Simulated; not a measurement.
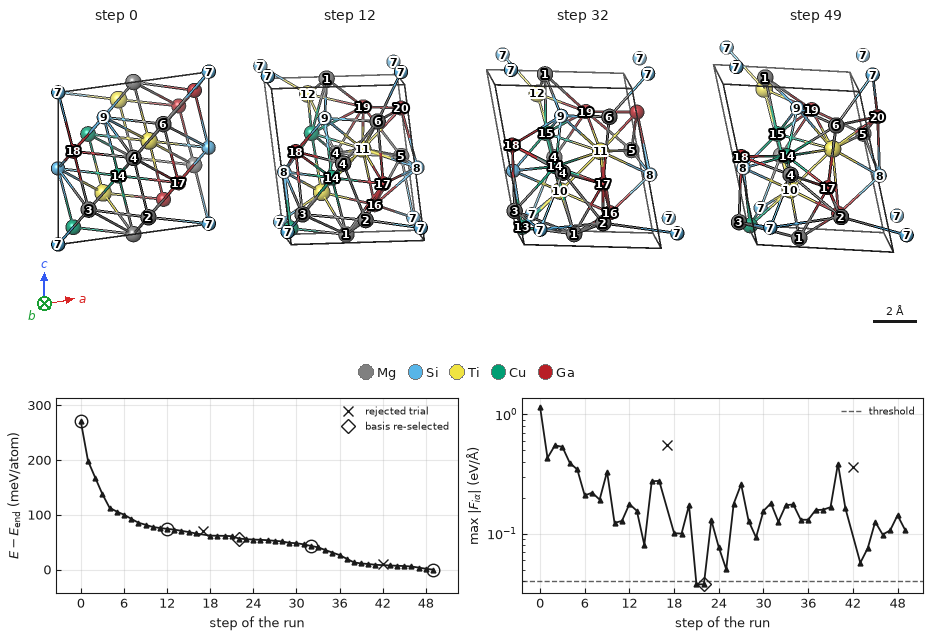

Frames of a relaxation of a crystal of Mg₆Ti₃Ga₅Cu₃Si₃ (a generated structure, set up in P1) (coarse preliminary run), marked on the history of the run. The picture is a ball-and-stick view of the cell of the calculation, seen along the b axis.

Case: elements placed on the bcc lattice with unlike neighbours.

All numbers below come from DFT PBE, scalar-relativistic, plane waves, PAW.

The input:
```yaml
crystal:
  lattice:
    - [-4.9852398, 4.9852398, -1.6617466]
    - [-4.9852398, -1.6617466, 4.9852398]
    - [1.6617466, 4.9852398, 4.9852398]
  atoms:
    - { symbol: Mg, position: [0.4994567112, 0.4990480236, 0.0010909504] }
    - { symbol: Mg, position: [0.5990746994, 0.1017348322, 0.0983616006] }
    - { symbol: Mg, position: [0.2024007577, 0.1954144113, 0.2024727641] }
    - { symbol: Mg, position: [0.5008128161, 0.9989019533, 0.5020920401] }
    - { symbol: Mg, position: [0.902660276, 0.8984168303, 0.4000840095] }
    - { symbol: Mg, position: [0.6980587396, 0.202611968, 0.6973118562] }
    - { symbol: Si, position: [0.0004322898, 0.0005849479, 0.0015118461] }
    - { symbol: Si, position: [0.9984682202, 0.4972054644, 0.5015396526] }
    - { symbol: Si, position: [0.3030661158, 0.2965510011, 0.7967099157] }
    - { symbol: Ti, position: [0.2984705583, 0.7992672594, 0.2996728648] }
    - { symbol: Ti, position: [0.6039161089, 0.596878835, 0.5998027846] }
    - { symbol: Ti, position: [0.4006886421, 0.9005471668, 0.8991354786] }
    - { symbol: Cu, position: [0.1002319995, 0.5986756572, 0.1008671039] }
    - { symbol: Cu, position: [0.4010509876, 0.3950124256, 0.398872988] }
    - { symbol: Cu, position: [0.1984349547, 0.7014107506, 0.7004550702] }
    - { symbol: Ga, position: [0.6990605394, 0.6978463061, 0.2022408275] }
    - { symbol: Ga, position: [0.7991558833, 0.2963176983, 0.2977218767] }
    - { symbol: Ga, position: [0.1018026798, 0.1021286698, 0.6000056054] }
    - { symbol: Ga, position: [0.8001665889, 0.7994199056, 0.8030237603] }
    - { symbol: Ga, position: [0.904537227, 0.4066044043, 0.8909272137] }
  symmetry: { detect: false }
basis:
  ecutwfc: 420
kpoints:
  mp_grid: { grid: [2, 2, 2], shift: [0.5, 0.5, 0.5] }
hamiltonian:
  xc: pbe
scf:
  occupations: { method: gaussian, width: 0.1 }
  lower_state_search: "off"
output:
  forces: true
  stress: true
  eigenvalues: true
relax:
  adjacent_minimum: "off"
  f_tol: 0.04
  max_steps: 50
  cell: { stress_tol: 0.3 }
```

Launched with:
```bash
dft run input.yaml --threads 4 --pin off --max-ram 9216MiB --backend cpu --events-out ev --progress --plain --runs-dir out
```

Q: What happens along the run?

A: The relaxation stopped without meeting its thresholds, so the last structure isn't shown to be converged. The atom that moves furthest relative to the cell is Mg3 (2.02 Å along [−3 2 −1]). By element the largest moves are Mg 2.02 Å, Ga 1.75 Å, Si 1.42 Å, Cu 1.40 Å, Ti 1.08 Å. The volume changes by −4.8 %, with a 7.243 → 6.479 Å (−10.5 %), b 7.243 → 7.587 Å (+4.7 %), c 7.243 → 8.000 Å (+10.4 %), α 80.9° → 67.3°, β 80.9° → 102.4°, γ 80.9° → 86.2°. Near-neighbour distances that change, for instance: Mg3–Si9 7.448 → 3.072 Å, Mg6–Cu13 5.549 → 2.660 Å, Ga17–Ga20 2.940 → 5.791 Å, Mg1–Ga20 2.916 → 5.726 Å. New bonds form, among them: Cu14–Ga18 (3.29 → 2.45 Å), Cu15–Ga19 (4.71 → 2.44 Å), Mg1–Cu15 (3.34 → 2.71 Å), Mg6–Cu13 (5.55 → 2.66 Å). Bonds break, among them: Mg1–Ti11 (2.89 → 4.65 Å), Mg3–Ti10 (2.85 → 5.20 Å), Mg4–Ti11 (2.89 → 3.92 Å), Mg5–Ti10 (2.85 → 4.42 Å). Among the angles between lasting bonds that change: Si9–Mg1–Cu13 71.3° → 154.4°, Ti11–Ga19–Ti12 71.0° → 148.5°, Si9–Mg1–Ga16 179.3° → 106.0°. The space group stays P1 (No. 1). After 46 accepted moves (49 points after the start) the energy has fallen by 270 meV per atom. Largest force component: 1.2 eV/Å at the start, 0.11 eV/Å at the end. Pressure: −4.98 GPa at the start and 0.06 GPa at the end. The line search rejected the trial steps at points 17, 42 of the run. At 1 point the geometry stayed and the basis and grid were re-selected for the new cell (energy shift of 4.3 meV per atom at most each time). The run took 7.5 min on 4 threads of Intel(R) Xeon(R) Platinum 8375C CPU @ 2.90GHz (Ice Lake), with other jobs on the host, peak memory 1.4 GiB. From step 0 to 12: Ga20 moves most (0.80 Å), volume −5.2 %, energy −196 meV per atom. From step 12 to 32: Si7 moves most (1.26 Å), volume +1.1 %, energy −31.1 meV per atom. From step 32 to 49: Ga20 moves most (1.42 Å), volume −0.6 %, energy −43.3 meV per atom.

```json
{"step": "0", "E − E(0), meV/atom": "0.00", "largest force component, eV/Å": "1.1619", "pressure, GPa": "-4.98", "volume, Å³/atom": "18.355", "note": ""}
{"step": "1", "E − E(0), meV/atom": "-71.89", "largest force component, eV/Å": "0.4318", "pressure, GPa": "-0.33", "volume, Å³/atom": "16.979", "note": ""}
{"step": "2", "E − E(0), meV/atom": "-102.52", "largest force component, eV/Å": "0.5502", "pressure, GPa": "1.74", "volume, Å³/atom": "16.625", "note": ""}
{"step": "3", "E − E(0), meV/atom": "-132.53", "largest force component, eV/Å": "0.5341", "pressure, GPa": "1.36", "volume, Å³/atom": "16.712", "note": ""}
{"step": "4", "E − E(0), meV/atom": "-157.55", "largest force component, eV/Å": "0.3912", "pressure, GPa": "0.67", "volume, Å³/atom": "16.941", "note": ""}
{"step": "5", "E − E(0), meV/atom": "-164.46", "largest force component, eV/Å": "0.3453", "pressure, GPa": "0.09", "volume, Å³/atom": "17.276", "note": ""}
{"step": "6", "E − E(0), meV/atom": "-170.10", "largest force component, eV/Å": "0.2089", "pressure, GPa": "-0.04", "volume, Å³/atom": "17.326", "note": ""}
{"step": "7", "E − E(0), meV/atom": "-177.56", "largest force component, eV/Å": "0.2204", "pressure, GPa": "0.01", "volume, Å³/atom": "17.327", "note": ""}
{"step": "8", "E − E(0), meV/atom": "-184.73", "largest force component, eV/Å": "0.1928", "pressure, GPa": "0.19", "volume, Å³/atom": "17.299", "note": ""}
{"step": "9", "E − E(0), meV/atom": "-188.54", "largest force component, eV/Å": "0.3305", "pressure, GPa": "0.26", "volume, Å³/atom": "17.295", "note": ""}
{"step": "10", "E − E(0), meV/atom": "-192.57", "largest force component, eV/Å": "0.1229", "pressure, GPa": "0.01", "volume, Å³/atom": "17.350", "note": ""}
{"step": "12", "E − E(0), meV/atom": "-196.02", "largest force component, eV/Å": "0.1772", "pressure, GPa": "0.08", "volume, Å³/atom": "17.398", "note": ""}
{"step": "14", "E − E(0), meV/atom": "-199.66", "largest force component, eV/Å": "0.0804", "pressure, GPa": "0.02", "volume, Å³/atom": "17.444", "note": ""}
{"step": "16", "E − E(0), meV/atom": "-204.46", "largest force component, eV/Å": "0.2769", "pressure, GPa": "0.25", "volume, Å³/atom": "17.529", "note": ""}
{"step": "18", "E − E(0), meV/atom": "-208.39", "largest force component, eV/Å": "0.1009", "pressure, GPa": "0.08", "volume, Å³/atom": "17.549", "note": ""}
{"step": "20", "E − E(0), meV/atom": "-208.81", "largest force component, eV/Å": "0.1730", "pressure, GPa": "-0.04", "volume, Å³/atom": "17.555", "note": ""}
{"step": "22", "E − E(0), meV/atom": "-213.72", "largest force component, eV/Å": "0.0376", "pressure, GPa": "0.46", "volume, Å³/atom": "17.541", "note": "same geometry, new basis"}
{"step": "24", "E − E(0), meV/atom": "-215.56", "largest force component, eV/Å": "0.0767", "pressure, GPa": "-0.06", "volume, Å³/atom": "17.696", "note": ""}
{"step": "26", "E − E(0), meV/atom": "-216.77", "largest force component, eV/Å": "0.1781", "pressure, GPa": "0.07", "volume, Å³/atom": "17.667", "note": ""}
{"step": "28", "E − E(0), meV/atom": "-218.95", "largest force component, eV/Å": "0.1279", "pressure, GPa": "0.06", "volume, Å³/atom": "17.645", "note": ""}
{"step": "31", "E − E(0), meV/atom": "-224.28", "largest force component, eV/Å": "0.1798", "pressure, GPa": "-0.08", "volume, Å³/atom": "17.631", "note": ""}
{"step": "33", "E − E(0), meV/atom": "-229.67", "largest force component, eV/Å": "0.1730", "pressure, GPa": "0.16", "volume, Å³/atom": "17.579", "note": ""}
{"step": "35", "E − E(0), meV/atom": "-239.29", "largest force component, eV/Å": "0.1308", "pressure, GPa": "0.12", "volume, Å³/atom": "17.548", "note": ""}
{"step": "37", "E − E(0), meV/atom": "-250.59", "largest force component, eV/Å": "0.1576", "pressure, GPa": "0.08", "volume, Å³/atom": "17.582", "note": ""}
{"step": "39", "E − E(0), meV/atom": "-259.17", "largest force component, eV/Å": "0.1666", "pressure, GPa": "0.13", "volume, Å³/atom": "17.671", "note": ""}
{"step": "41", "E − E(0), meV/atom": "-261.60", "largest force component, eV/Å": "0.1628", "pressure, GPa": "-0.23", "volume, Å³/atom": "17.747", "note": ""}
{"step": "43", "E − E(0), meV/atom": "-262.87", "largest force component, eV/Å": "0.0569", "pressure, GPa": "0.01", "volume, Å³/atom": "17.664", "note": ""}
{"step": "45", "E − E(0), meV/atom": "-263.93", "largest force component, eV/Å": "0.1256", "pressure, GPa": "0.04", "volume, Å³/atom": "17.609", "note": ""}
{"step": "47", "E − E(0), meV/atom": "-266.72", "largest force component, eV/Å": "0.1063", "pressure, GPa": "-0.04", "volume, Å³/atom": "17.536", "note": ""}
{"step": "49", "E − E(0), meV/atom": "-270.44", "largest force component, eV/Å": "0.1077", "pressure, GPa": "0.06", "volume, Å³/atom": "17.476", "note": ""}
```
